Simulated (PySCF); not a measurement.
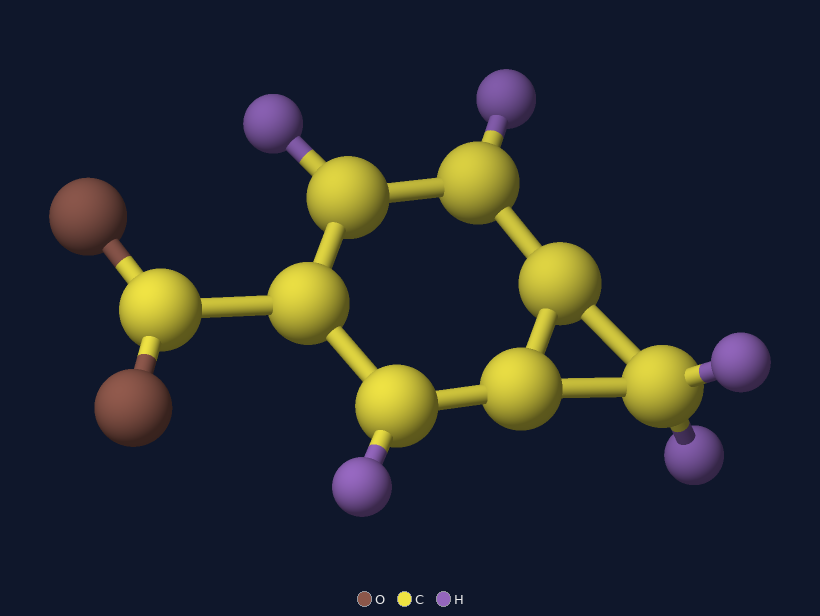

The species has charge −1 and is a spin singlet. The computed structure is the end point of a GFN2-xTB optimisation. No frequency run is at hand to confirm it as a minimum. Level of theory: PBE0/def2-SVPD, gas phase (PySCF 2.14.0).

Computed properties:

The species is C8H5O2(-) (`O=C([O-])c1ccc2c(c1)C2`).
- HOMO energy (Kohn–Sham orbital): −1.92 eV
- mean static polarisability: 104.4 bohr³

The TDDFT PBE0/def2-SVPD run behind this (15 atoms in its input) took 52 s of wall time on one thread (processor not recorded).
